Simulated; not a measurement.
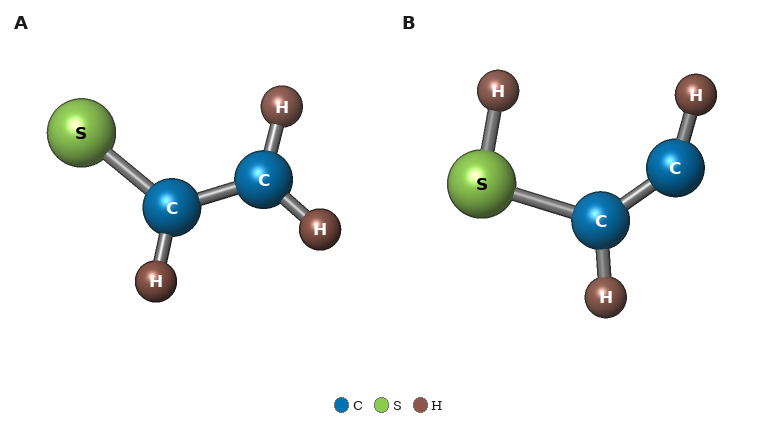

2 stationary structures of one formula. State: neutral, doublet. Geometries: PBE0-D4/def2-TZVP. Electronic energies: B3LYP-D4/def2-TZVPP, without zero-point energy. No frequency run is at hand to confirm each as a minimum.

Which is lowest in energy, and by how much?

A is lowest (Cs); B lies 1.440 eV above it (Cs).

Cost: of two timed runs behind this (B3LYP-D4/def2-TZVPP), the shorter took 2.5 s of wall time and the longer 3.5 s, on 2 threads of Arm Neoverse V2 or Intel Xeon 6975P-C. Shared hosts; development build.
